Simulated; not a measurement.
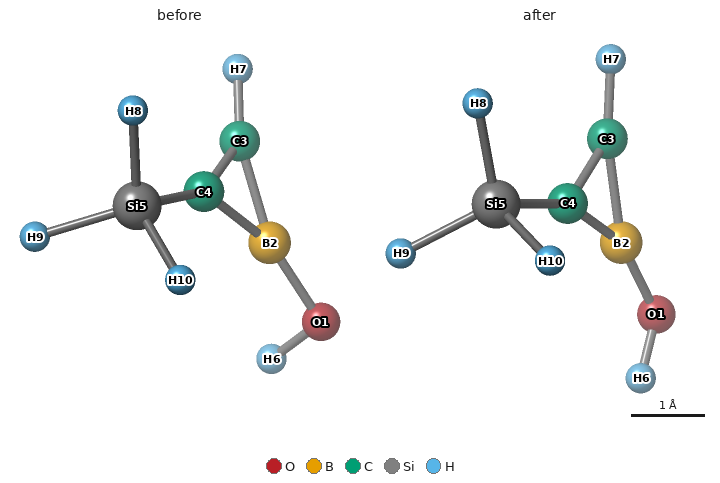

The structure of C₂H₅BOSi (coarse preliminary run) before (left) and after (right) a relaxation, at one scale.

Style: ball-and-stick. Shown from a free direction.

The start comes from a force field.

These are results of an electronic-structure code, RKS PBE-D4/def2-SVP, not measurements.

Input file:
```yaml
crystal:
  periodic: [false, false, false]
  atoms:
    - {symbol: O, position_ang: [-2.183500, -0.101000, -1.552700]}
    - {symbol: B, position_ang: [-0.847100, -0.195800, -1.137400]}
    - {symbol: C, position_ang: [0.567200, -0.444800, -1.429600]}
    - {symbol: C, position_ang: [0.290600, -0.162500, -0.090400]}
    - {symbol: Si, position_ang: [0.690600, 0.082800, 1.655200]}
    - {symbol: H, position_ang: [-2.329400, 0.919500, -1.789800]}
    - {symbol: H, position_ang: [1.409400, -0.664400, -2.129100]}
    - {symbol: H, position_ang: [1.908700, -0.709000, 1.981900]}
    - {symbol: H, position_ang: [1.003900, 1.527900, 1.929200]}
    - {symbol: H, position_ang: [-0.427300, -0.303800, 2.565600]}
basis:
  gaussian: {orbitals: def2-SVP}
hamiltonian: {xc: pbe, dispersion: d4}
relax: {f_tol: 0.03, max_steps: 200}
```

> Summarise the run.

The energy falls by 18.3 kcal/mol in 9 accepted moves (11 points after the start). The largest force component goes from 3 to 0.015 eV/Å. The line search rejected the trial steps at points 4, 8 of the run, counted from 0. The largest move after the best rigid fit is that of O1, 0.64 Å. By element the largest moves are O 0.64 Å, H 0.59 Å, B 0.28 Å, C 0.20 Å, Si 0.06 Å. Some distances before and after: O1–H6 1.058 → 0.974 Å, C4–Si5 1.808 → 1.866 Å, O1–B2 1.403 → 1.357 Å, B2–C4 1.547 → 1.508 Å. Among the angles between lasting bonds that change: C3–C4–Si5 155.5° → 139.7°, B2–C4–Si5 145.0° → 158.8°, B2–C3–H7 152.4° → 161.2°. Among other motions, torsion angles change about O1–B2 by about 90°, C4–Si5 by about 25°.

Run time: a run of the calculation behind this (10 atoms in its input) took 24 s of wall time on 2 threads of Arm Neoverse V2. Launch command: `dft run in.yaml --threads 2 --pin off --events-out ev --progress --plain --max-ram 4352MiB`. The host was shared, and the program was a development build.
